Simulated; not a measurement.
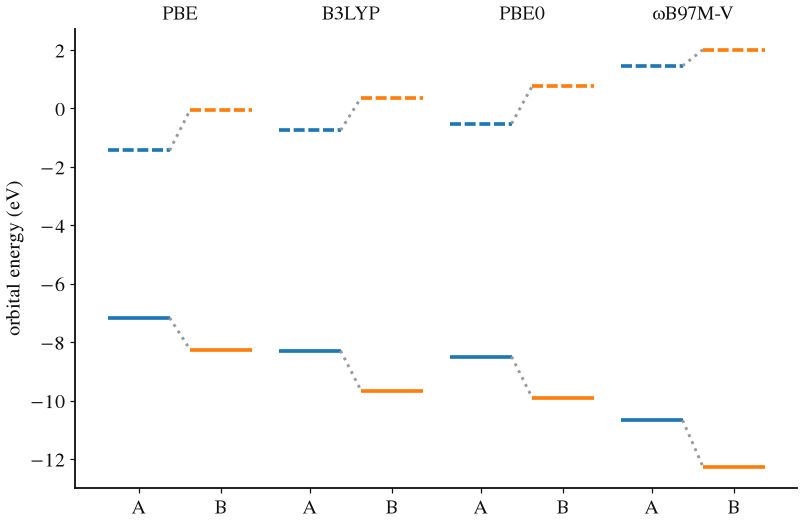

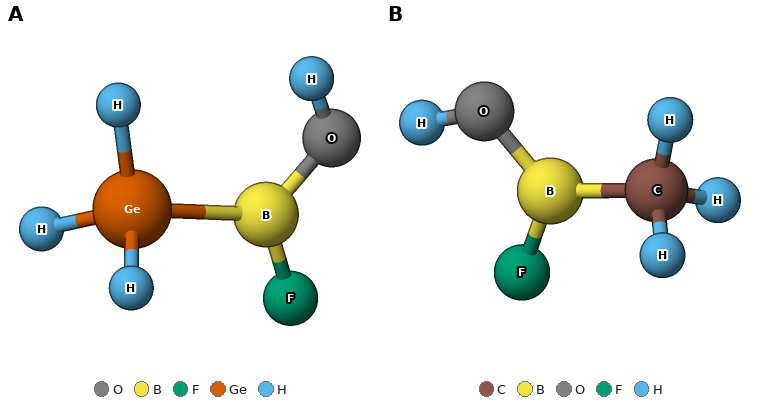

One change: A, BGeH₄OF (SMILES O[B](F)[GeH3]), becomes B, CH₄BFO (SMILES CB(O)F). GeH₃ on B is replaced by CH₃. HOMO (solid) and LUMO (dashed) computed in def2-TZVPP at PBE0-D4/def2-TZVP geometries, both minima by their frequencies, gas phase. Empty levels above zero depend strongly on the basis.

What does the change do to HOMO and LUMO?

PBE: the HOMO falls by 1.09 eV, the LUMO rises by 1.39 eV, and the separation goes from 5.73 to 8.21 eV. B3LYP: the HOMO falls by 1.37 eV, the LUMO rises by 1.12 eV, and the separation goes from 7.55 to 10.04 eV. PBE0: the HOMO falls by 1.40 eV, the LUMO rises by 1.28 eV, and the separation goes from 7.97 to 10.65 eV. ωB97M-V: the HOMO falls by 1.60 eV, the LUMO rises by 0.56 eV, and the separation goes from 12.13 to 14.29 eV.

Do the functionals agree on the effect?

They agree on the direction for both levels; the HOMO shift lies between −1.60 and −1.09 eV and the LUMO shift between 0.56 and 1.39 eV, while the separations themselves differ by up to 6.4 eV between functionals.
